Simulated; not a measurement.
# Band structure of 1T-PbCl₂ 4 layers

1T-PbCl₂ 4 layers; a = 4.349 Å in the plane. These bands were computed with PBE (a plane-wave cutoff of 420 eV and 18 × 18 × 1 k-points). Zero is the top of the valence band.

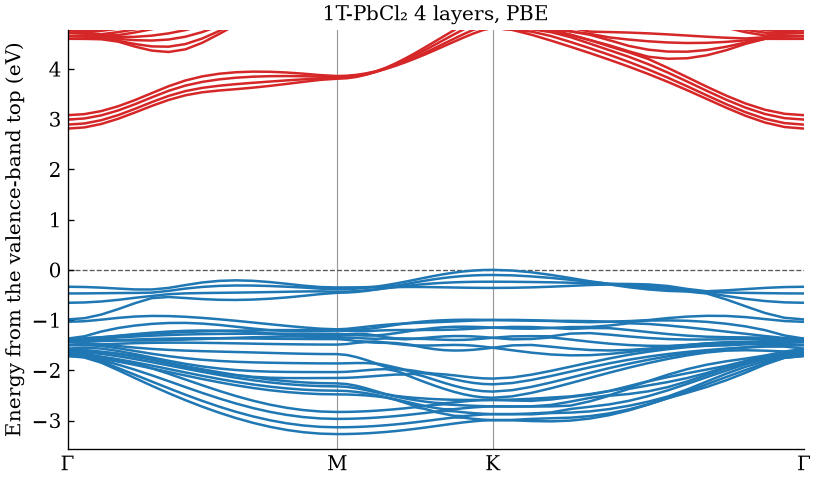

Along this path the valence-band top lies at K and the conduction-band bottom at Γ. The gap between them is 2.81 eV and indirect; the smallest vertical gap is 3.15 eV, at Γ. The uppermost set of filled bands, 24 in number, spans 3.3 eV on these lines. PBE as a rule gives too small a gap, so the measured one is probably larger. Spin–orbit coupling is left out.

```
point  highest filled (eV)  lowest empty (eV)  difference (eV)
    Γ                −0.34               2.81             3.15
    M                −0.35               3.81             4.16
    K                 0.00               4.82             4.82
```

Some of these levels lie outside the frame of the plot.

Measured cost: 60 s on 4 threads of Intel Xeon Platinum 8375C at 2.90GHz (Ice Lake), shared host (SCF, bands and DOS, PBE-D3(BJ), PbCl2, 12 atoms, k-mesh 18×18×1, cutoff 420 eV).
